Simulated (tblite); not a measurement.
**C5H11FOSi: geometry relaxation (part 1 of 4)**

C5H11FOSi, computed with GFN2-xTB geometry optimisation, gas phase (tblite 0.8.0).

It belongs to a series of runs on one base structure; here: Si replaced by C.

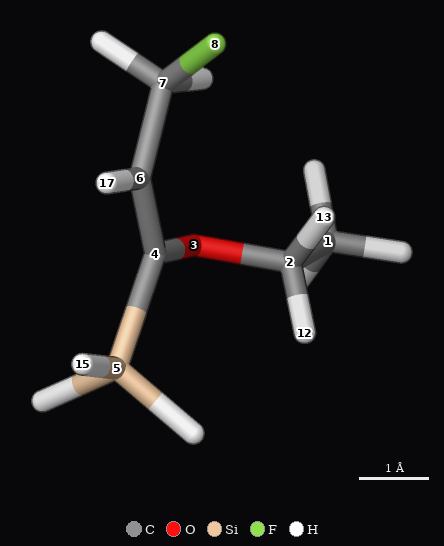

*The starting structure (stick view, seen at a tilt; atoms are numbered from 1 in the order of the input).*

## Summary

```json
{"quantity": "outcome", "value": "converged"}
{"quantity": "total energy", "value": "−729.5772 eV"}
{"quantity": "hardware", "value": "1 CPU thread, shared host"}
{"quantity": "wall time", "value": "2.3 s"}
{"quantity": "peak memory", "value": "0.18 GiB"}
```

## The input
```
{"job": {"kind": "relax", "xc": "GFN2-xTB", "basis": "xTB"}, "charge": 0, "multiplicity": 1}
C     -2.522000    -1.099600    -0.120700
C     -1.468900    -0.088400     0.265800
O     -0.345000    -0.254000    -0.617300
C      0.730700     0.536200    -0.248900
Si     0.814800     2.282600    -0.888900
C      1.735600    -0.016300     0.463900
C      1.800500    -1.421400     0.956400
F      2.019200    -1.421500     2.309200
H     -3.398200    -1.020100     0.535600
H     -2.142500    -2.118700    -0.059000
H     -2.851500    -0.935700    -1.156700
H     -1.875200     0.918200     0.201400
H     -1.156600    -0.279400     1.319900
H     -0.410000     3.020400    -0.507900
H      1.992600     2.991000    -0.319000
H      0.933000     2.277200    -2.364500
H      2.614100     0.582700     0.732400
H      2.635500    -1.956100     0.492000
H      0.884200    -1.987800     0.775200
```

The first line tells a small driver script what to run in tblite; the rest is the geometry in Å.

Command:
```bash
OMP_NUM_THREADS=1 python <driver script> task.json out
```

## Output
```
step      E/eV     max force
  0    -729.33779    1.644
  1    -729.39186    1.008
  2    -729.40416    0.306
  3    -729.40819    0.123
  4    -729.41093    0.085
  5    -729.41200    0.097
  6    -729.41369    0.091
  7    -729.41482    0.082
  8    -729.41597    0.077
  9    -729.41687    0.073
 10    -729.41771    0.077
 11    -729.41846    0.082
 12    -729.41916    0.070
 13    -729.41976    0.054
 14    -729.42028    0.057
 15    -729.42082    0.063
 16    -729.42144    0.065
 17    -729.42211    0.061
 18    -729.42270    0.056
 19    -729.42312    0.055
 20    -729.42343    0.044
 21    -729.42371    0.040
 22    -729.42399    0.038
 23    -729.42428    0.055
 24    -729.42460    0.053
 25    -729.42496    0.042
 26    -729.42535    0.045
 27    -729.42569    0.036
 28    -729.42595    0.035
 29    -729.42617    0.030
 30    -729.42641    0.032
 31    -729.42664    0.031
 32    -729.42683    0.025
 33    -729.42698    0.028
 34    -729.42713    0.030
 35    -729.42732    0.037
 36    -729.42753    0.036
 37    -729.42772    0.027
 38    -729.42785    0.027
 39    -729.42799    0.028
 40    -729.42816    0.032
 41    -729.42836    0.038
 42    -729.42860    0.038
 43    -729.42888    0.043
 44    -729.42932    0.058
 45    -729.43010    0.071
 46    -729.43147    0.086
 47    -729.43328    0.109
 48    -729.43516    0.102
 49    -729.43755    0.135
 50    -729.43983    0.122
 51    -729.43932    0.354
 52    -729.44301    0.099
 53    -729.44452    0.094
 54    -729.44922    0.140
 55    -729.45110    0.143
 56    -729.45602    0.136
 57    -729.45918    0.122
 58    -729.46287    0.117
 59    -729.45647    0.454
 60    -729.46763    0.153
 61    -729.46900    0.130
 62    -729.47114    0.071
 63    -729.47283    0.110
 64    -729.47490    0.108
 65    -729.47750    0.129
 66    -729.47980    0.111
 67    -729.48220    0.137
 68    -729.48471    0.167
 69    -729.48750    0.154
 70    -729.49113    0.142
 71    -729.49614    0.131
 72    -729.50000    0.141
 73    -729.50491    0.138
 74    -729.50876    0.128
 75    -729.51222    0.153
 76    -729.51153    0.275
 77    -729.51755    0.152
 78    -729.51956    0.118
 79    -729.52298    0.093
 80    -729.52475    0.109
 81    -729.52804    0.132
 82    -729.53066    0.118
 83    -729.53350    0.071
 84    -729.53454    0.072
 85    -729.53563    0.069
 86    -729.53677    0.103
 87    -729.53774    0.074
 88    -729.53841    0.079
 89    -729.53891    0.044
 90    -729.53927    0.049
 91    -729.53965    0.048
 92    -729.54007    0.043
 93    -729.54043    0.038
 94    -729.54074    0.037
 95    -729.54102    0.037
 96    -729.54128    0.044
 97    -729.54152    0.037
 98    -729.54175    0.039
 99    -729.54201    0.048
100    -729.54234    0.052
101    -729.54273    0.053
102    -729.54311    0.053
103    -729.54343    0.045
104    -729.54371    0.040
105    -729.54398    0.046
106    -729.54432    0.046
107    -729.54476    0.039
108    -729.54524    0.050
109    -729.54560    0.031
110    -729.54580    0.023
111    -729.54592    0.026
112    -729.54602    0.033
113    -729.54618    0.037
114    -729.54636    0.028
115    -729.54647    0.017
116    -729.54653    0.016
117    -729.54658    0.015
118    -729.54663    0.014
119    -729.54667    0.013
120    -729.54670    0.012
121    -729.54673    0.014
122    -729.54676    0.015
123    -729.54681    0.013
124    -729.54686    0.017
125    -729.54691    0.019
126    -729.54695    0.016
127    -729.54699    0.016
128    -729.54705    0.017
129    -729.54713    0.021
130    -729.54723    0.026
131    -729.54738    0.030
132    -729.54757    0.031
133    -729.54780    0.038
134    -729.54808    0.035
135    -729.54837    0.039
136    -729.54878    0.052
137    -729.54918    0.051
138    -729.54952    0.038
139    -729.54971    0.032
140    -729.54985    0.033
141    -729.54998    0.034
142    -729.55018    0.028
143    -729.55035    0.027
144    -729.55055    0.037
145    -729.55079    0.041
146    -729.55105    0.031
147    -729.55127    0.031
148    -729.55143    0.030
149    -729.55161    0.042
150    -729.55186    0.052
151    -729.55220    0.045
152    -729.55259    0.059
153    -729.55290    0.041
154    -729.55315    0.038
155    -729.55333    0.030
156    -729.55353    0.026
157    -729.55370    0.032
158    -729.55387    0.031
159    -729.55409    0.037
160    -729.55446    0.051
161    -729.55508    0.061
162    -729.55592    0.074
163    -729.55680    0.079
164    -729.55768    0.080
165    -729.55806    0.139
166    -729.55922    0.126
167    -729.56021    0.084
168    -729.56152    0.070
169    -729.56216    0.060
170    -729.56281    0.049
171    -729.56322    0.045
172    -729.56366    0.044
173    -729.56403    0.045
174    -729.56441    0.042
175    -729.56473    0.040
176    -729.56504    0.045
177    -729.56544    0.035
178    -729.56586    0.055
179    -729.56636    0.053
180    -729.56677    0.070
181    -729.56752    0.061
182    -729.56832    0.055
183    -729.56938    0.073
184    -729.57018    0.074
185    -729.57104    0.076
186    -729.57234    0.080
187    -729.57322    0.059
188    -729.57418    0.065
189    -729.57524    0.064
190    -729.57591    0.050
191    -729.57646    0.038
192    -729.57673    0.038
193    -729.57684    0.034
194    -729.57695    0.023
195    -729.57703    0.018
196    -729.57710    0.020
197    -729.57715    0.013
198    -729.57718    0.012
199    -729.57719    0.012
200    -729.57721    0.009
```

## Trajectory as extended XYZ (Å, eV, eV/Å), 43 of the 201 frames kept, from step=0 to step=200
```
19
Properties=species:S:1:pos:R:3:forces:R:3 step=0 energy=-729.33779
C    -2.5220   -1.0996   -0.1207   -0.6600  -0.2510  -0.3780
C    -1.4689   -0.0884    0.2658    0.5050  -0.5840   0.2010
O    -0.3450   -0.2540   -0.6173   -0.5380   0.2310   0.4760
C     0.7307    0.5362   -0.2489    1.0440  -0.9960   0.7880
Si    0.8148    2.2826   -0.8889    0.0920   1.0470  -0.3630
C     1.7356   -0.0163    0.4639   -0.2010   0.6600  -0.4440
C     1.8005   -1.4214    0.9564   -0.1760  -0.0430  -0.2550
F     2.0192   -1.4215    2.3092    0.1100  -0.1110   0.3160
H    -3.3982   -1.0201    0.5356    0.3010   0.0540  -0.1570
H    -2.1425   -2.1187   -0.0590    0.0810   0.1080   0.0440
H    -2.8515   -0.9357   -1.1567    0.1290   0.0030   0.3280
H    -1.8752    0.9182    0.2014    0.0430   0.3070  -0.0640
H    -1.1566   -0.2794    1.3199    0.0100   0.1800  -0.4510
H    -0.4100    3.0204   -0.5079    0.1700  -0.1360  -0.0700
H     1.9926    2.9910   -0.3190   -0.3440  -0.2920  -0.1040
H     0.9330    2.2772   -2.3645   -0.0750  -0.0640   0.2890
H     2.6141    0.5827    0.7324   -0.4920  -0.1730  -0.1740
H     2.6355   -1.9561    0.4920    0.1450  -0.0220   0.0270
H     0.8842   -1.9878    0.7752   -0.1440   0.0820  -0.0090
19
Properties=species:S:1:pos:R:3:forces:R:3 step=5 energy=-729.41200
C    -2.5326   -1.1086   -0.1296    0.0050   0.0150  -0.0210
C    -1.4679   -0.0997    0.2682    0.0960   0.0100   0.0030
O    -0.3521   -0.2428   -0.5971    0.0170   0.0080  -0.0370
C     0.7490    0.5300   -0.2376   -0.0490  -0.0150   0.0440
Si    0.8140    2.3086   -0.8986   -0.0380  -0.0550   0.0140
C     1.7413   -0.0178    0.4586    0.0620   0.0360   0.0250
C     1.7984   -1.4256    0.9544   -0.0080   0.0140  -0.0140
F     2.0244   -1.4327    2.3164    0.0100  -0.0710   0.0110
H    -3.3899   -1.0151    0.5321    0.0140   0.0090  -0.0140
H    -2.1381   -2.1184   -0.0578    0.0110  -0.0050  -0.0090
H    -2.8494   -0.9326   -1.1538    0.0070  -0.0020  -0.0060
H    -1.8657    0.9217    0.2002   -0.0100   0.0510  -0.0040
H    -1.1518   -0.2726    1.3067    0.0010   0.0070   0.0260
H    -0.4061    3.0160   -0.5113   -0.0520   0.0190  -0.0040
H     1.9777    2.9763   -0.3207    0.0070  -0.0200   0.0380
H     0.9265    2.2718   -2.3544   -0.0430  -0.0360  -0.0360
H     2.5981    0.5848    0.7224   -0.0010   0.0160  -0.0450
H     2.6423   -1.9567    0.4965    0.0030  -0.0340   0.0250
H     0.8722   -1.9776    0.7743   -0.0320   0.0530   0.0040
19
Properties=species:S:1:pos:R:3:forces:R:3 step=10 energy=-729.41771
C    -2.5245   -1.1039   -0.1337   -0.0130   0.0020   0.0000
C    -1.4596   -0.0950    0.2672   -0.0310   0.0000   0.0100
O    -0.3469   -0.2406   -0.5978    0.0350  -0.0150   0.0600
C     0.7496    0.5295   -0.2252    0.0500   0.0210  -0.0540
Si    0.8013    2.3035   -0.8973   -0.0110  -0.0050   0.0050
C     1.7497   -0.0148    0.4644   -0.0170   0.0220  -0.0050
C     1.8001   -1.4249    0.9556    0.0010  -0.0090   0.0280
F     2.0266   -1.4588    2.3180   -0.0130   0.0230   0.0150
H    -3.3818   -1.0096    0.5263   -0.0150   0.0070   0.0140
H    -2.1335   -2.1155   -0.0618    0.0250   0.0120  -0.0020
H    -2.8440   -0.9308   -1.1573    0.0300   0.0210  -0.0170
H    -1.8588    0.9285    0.1997    0.0180  -0.0120  -0.0040
H    -1.1476   -0.2678    1.3086   -0.0010   0.0070  -0.0250
H    -0.4202    3.0183   -0.5157    0.0030  -0.0180  -0.0120
H     1.9692    2.9611   -0.3102   -0.0300  -0.0050  -0.0060
H     0.9064    2.2552   -2.3569   -0.0340  -0.0260   0.0380
H     2.6045    0.5971    0.7081    0.0300  -0.0160   0.0280
H     2.6392   -1.9687    0.5036   -0.0380  -0.0110  -0.0510
H     0.8604   -1.9537    0.7737    0.0120   0.0020  -0.0200
19
Properties=species:S:1:pos:R:3:forces:R:3 step=14 energy=-729.42028
C    -2.5220   -1.0994   -0.1356    0.0130   0.0030  -0.0070
C    -1.4574   -0.0924    0.2678    0.0340   0.0000   0.0020
O    -0.3385   -0.2466   -0.5889    0.0120  -0.0230  -0.0030
C     0.7578    0.5288   -0.2274   -0.0140  -0.0130   0.0540
Si    0.7925    2.3008   -0.8953   -0.0010  -0.0040   0.0000
C     1.7559   -0.0093    0.4702    0.0380  -0.0340  -0.0160
C     1.8001   -1.4223    0.9587   -0.0220  -0.0030  -0.0270
F     2.0244   -1.4662    2.3207    0.0090   0.0210  -0.0230
H    -3.3802   -1.0059    0.5243    0.0000  -0.0010  -0.0220
H    -2.1263   -2.1091   -0.0649    0.0030  -0.0030   0.0060
H    -2.8336   -0.9252   -1.1616   -0.0010   0.0190  -0.0010
H    -1.8526    0.9313    0.1977    0.0180   0.0150  -0.0190
H    -1.1469   -0.2644    1.3079   -0.0130   0.0040   0.0400
H    -0.4291    3.0156   -0.5203   -0.0190  -0.0090   0.0110
H     1.9588    2.9538   -0.3057    0.0000   0.0320  -0.0060
H     0.8870    2.2399   -2.3520   -0.0150  -0.0070  -0.0250
H     2.6162    0.5983    0.7082   -0.0070  -0.0220   0.0260
H     2.6266   -1.9768    0.4955    0.0000   0.0310   0.0010
H     0.8574   -1.9416    0.7697   -0.0340  -0.0050   0.0090
19
Properties=species:S:1:pos:R:3:forces:R:3 step=19 energy=-729.42312
C    -2.5135   -1.0923   -0.1396   -0.0040   0.0010  -0.0020
C    -1.4481   -0.0899    0.2714   -0.0090   0.0020   0.0080
O    -0.3236   -0.2609   -0.5736    0.0020   0.0120   0.0230
C     0.7646    0.5275   -0.2155   -0.0050   0.0250  -0.0260
Si    0.7813    2.2958   -0.8934   -0.0090  -0.0010  -0.0040
C     1.7691   -0.0114    0.4706   -0.0370   0.0280   0.0160
C     1.7938   -1.4236    0.9545    0.0180  -0.0080  -0.0020
F     2.0251   -1.4667    2.3148    0.0120  -0.0200   0.0030
H    -3.3771   -1.0013    0.5130   -0.0010   0.0090   0.0010
H    -2.1177   -2.1019   -0.0672   -0.0110  -0.0070  -0.0140
H    -2.8199   -0.9120   -1.1662    0.0140  -0.0050  -0.0060
H    -1.8346    0.9364    0.1881    0.0220   0.0020  -0.0040
H    -1.1517   -0.2573    1.3179   -0.0110   0.0140  -0.0060
H    -0.4452    3.0068   -0.5214    0.0030  -0.0170   0.0130
H     1.9442    2.9587   -0.3054   -0.0160   0.0260  -0.0330
H     0.8586    2.2192   -2.3524    0.0040   0.0050   0.0130
H     2.6295    0.5906    0.7199   -0.0030  -0.0130   0.0010
H     2.6133   -1.9793    0.4845    0.0180  -0.0520   0.0040
H     0.8422   -1.9293    0.7690    0.0130  -0.0010   0.0150
19
Properties=species:S:1:pos:R:3:forces:R:3 step=24 energy=-729.42460
C    -2.5105   -1.0884   -0.1426    0.0050   0.0130  -0.0010
C    -1.4449   -0.0875    0.2743   -0.0170   0.0040  -0.0100
O    -0.3166   -0.2663   -0.5628   -0.0150  -0.0030  -0.0140
C     0.7671    0.5297   -0.2112    0.0180  -0.0340   0.0260
Si    0.7732    2.2950   -0.8939    0.0000   0.0010   0.0040
C     1.7706   -0.0102    0.4756    0.0360  -0.0380  -0.0070
C     1.7956   -1.4263    0.9524    0.0010  -0.0130   0.0270
F     2.0317   -1.4738    2.3121    0.0220  -0.0130   0.0100
H    -3.3768   -0.9959    0.5068    0.0050   0.0010  -0.0180
H    -2.1173   -2.1000   -0.0725   -0.0110   0.0240   0.0060
H    -2.8089   -0.9064   -1.1715   -0.0020   0.0000   0.0050
H    -1.8208    0.9418    0.1819   -0.0220  -0.0100   0.0060
H    -1.1582   -0.2496    1.3245   -0.0010   0.0000  -0.0140
H    -0.4551    2.9971   -0.5161   -0.0180   0.0000   0.0110
H     1.9321    2.9729   -0.3179    0.0020   0.0220  -0.0180
H     0.8460    2.2108   -2.3516   -0.0010   0.0050  -0.0100
H     2.6344    0.5845    0.7264    0.0130   0.0300   0.0000
H     2.6093   -1.9931    0.4813   -0.0220   0.0240  -0.0020
H     0.8392   -1.9249    0.7737    0.0070  -0.0150  -0.0020
19
Properties=species:S:1:pos:R:3:forces:R:3 step=29 energy=-729.42617
C    -2.5085   -1.0806   -0.1479   -0.0100  -0.0030  -0.0110
C    -1.4440   -0.0828    0.2744    0.0160   0.0050  -0.0050
O    -0.3103   -0.2708   -0.5534    0.0150   0.0070  -0.0020
C     0.7750    0.5249   -0.2020   -0.0030   0.0140  -0.0040
Si    0.7636    2.2910   -0.8921    0.0060  -0.0090   0.0050
C     1.7812   -0.0162    0.4807   -0.0120   0.0160   0.0180
C     1.7996   -1.4331    0.9582    0.0070   0.0090  -0.0140
F     2.0482   -1.4880    2.3149    0.0080  -0.0030  -0.0070
H    -3.3783   -0.9877    0.4954   -0.0200   0.0140  -0.0060
H    -2.1196   -2.0927   -0.0758    0.0110  -0.0070   0.0140
H    -2.7983   -0.8993   -1.1786   -0.0180   0.0100  -0.0160
H    -1.8154    0.9467    0.1768   -0.0270   0.0100  -0.0060
H    -1.1658   -0.2414    1.3268    0.0050  -0.0100   0.0050
H    -0.4701    2.9840   -0.5063    0.0150  -0.0230  -0.0040
H     1.9180    2.9973   -0.3404   -0.0040  -0.0080   0.0010
H     0.8315    2.2037   -2.3512   -0.0170  -0.0060   0.0160
H     2.6421    0.5845    0.7322   -0.0010  -0.0250  -0.0070
H     2.6020   -2.0046    0.4762    0.0260   0.0050  -0.0060
H     0.8393   -1.9256    0.7811    0.0030   0.0050   0.0290
19
Properties=species:S:1:pos:R:3:forces:R:3 step=33 energy=-729.42698
C    -2.5086   -1.0756   -0.1530   -0.0070  -0.0020   0.0010
C    -1.4431   -0.0793    0.2731   -0.0200  -0.0040  -0.0020
O    -0.3052   -0.2714   -0.5483   -0.0180   0.0070  -0.0080
C     0.7795    0.5241   -0.1967   -0.0060  -0.0020   0.0120
Si    0.7602    2.2869   -0.8898    0.0070   0.0120  -0.0040
C     1.7847   -0.0174    0.4870    0.0000  -0.0080  -0.0060
C     1.8039   -1.4360    0.9597    0.0060   0.0030   0.0110
F     2.0606   -1.4965    2.3148    0.0230   0.0070   0.0010
H    -3.3822   -0.9796    0.4853   -0.0010   0.0110   0.0010
H    -2.1196   -2.0876   -0.0743   -0.0130   0.0000  -0.0130
H    -2.7966   -0.8933   -1.1847    0.0110  -0.0110  -0.0030
H    -1.8183    0.9492    0.1726    0.0170   0.0000  -0.0010
H    -1.1689   -0.2391    1.3268   -0.0090   0.0050  -0.0050
H    -0.4758    2.9709   -0.5015   -0.0120  -0.0030   0.0080
H     1.9097    3.0089   -0.3521    0.0190  -0.0090   0.0190
H     0.8181    2.1975   -2.3478   -0.0120  -0.0150  -0.0150
H     2.6484    0.5801    0.7344    0.0080  -0.0060   0.0050
H     2.6035   -2.0076    0.4714   -0.0080   0.0160  -0.0020
H     0.8400   -1.9250    0.7923    0.0160  -0.0010   0.0000
```

Hardware: one thread of Arm Neoverse N1. The machine was shared with other jobs.
